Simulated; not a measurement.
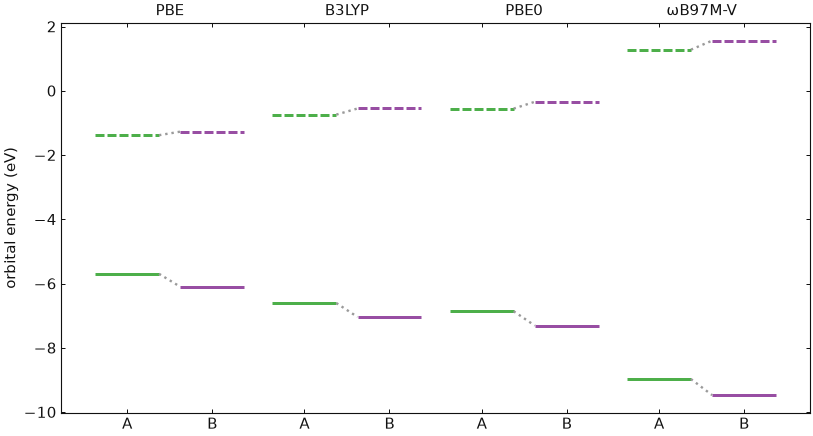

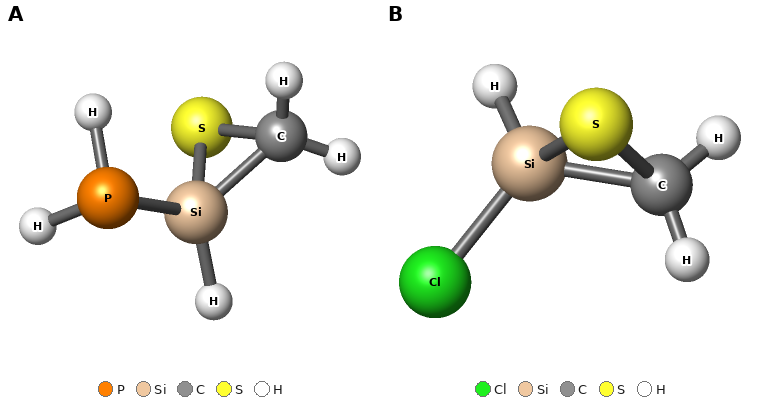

One change: A, CH₅PSSi (SMILES P[Si@@H]1CS1), becomes B, CH₃ClSSi (SMILES Cl[Si@@H]1CS1). PH₂ on Si is replaced by Cl. HOMO (solid) and LUMO (dashed) computed in def2-TZVPP at PBE0-D4/def2-TZVP geometries, both minima by their frequencies, gas phase. Empty levels above zero depend strongly on the basis.

What does the change do to HOMO and LUMO?

PBE: the HOMO falls by 0.40 eV, the LUMO rises by 0.11 eV, and the separation goes from 4.31 to 4.83 eV. B3LYP: the HOMO falls by 0.44 eV, the LUMO rises by 0.19 eV, and the separation goes from 5.86 to 6.49 eV. PBE0: the HOMO falls by 0.45 eV, the LUMO rises by 0.21 eV, and the separation goes from 6.31 to 6.97 eV. ωB97M-V: the HOMO falls by 0.50 eV, the LUMO rises by 0.28 eV, and the separation goes from 10.25 to 11.03 eV.

Do the functionals agree on the effect?

They agree on the direction for both levels; the HOMO shift lies between −0.50 and −0.40 eV and the LUMO shift between 0.11 and 0.28 eV, while the separations themselves differ by up to 6.2 eV between functionals.
